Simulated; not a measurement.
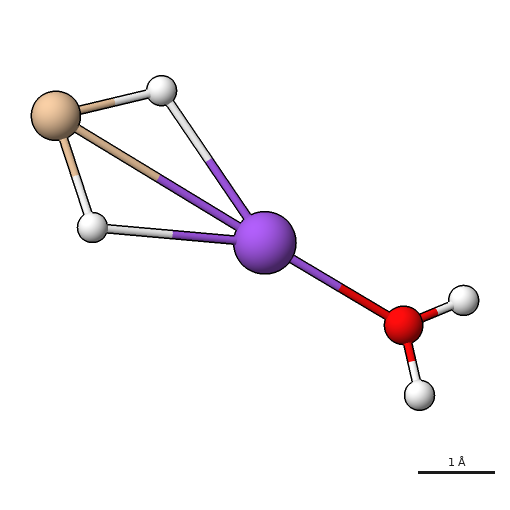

The picture comes from a calculation with the program.

Rendered structure (ball-and-stick style). Every bond is drawn as one stick, whatever its order. Colours: oxygen red, silicon light orange, sodium purple, hydrogen white.

The species has charge +1 and is a spin singlet.

Description:

It has 7 atoms: 4 hydrogen, 1 sodium, 1 oxygen and 1 silicon (H4NaOSi(+)). All atoms lie on one plane. Coordination, clear cases only: 1 O trigonal planar.

The run behind this (7 atoms in its input) needed 49 s (wall time) on 2 threads of Arm Neoverse V1. The host was shared with other jobs. The program was a development build.
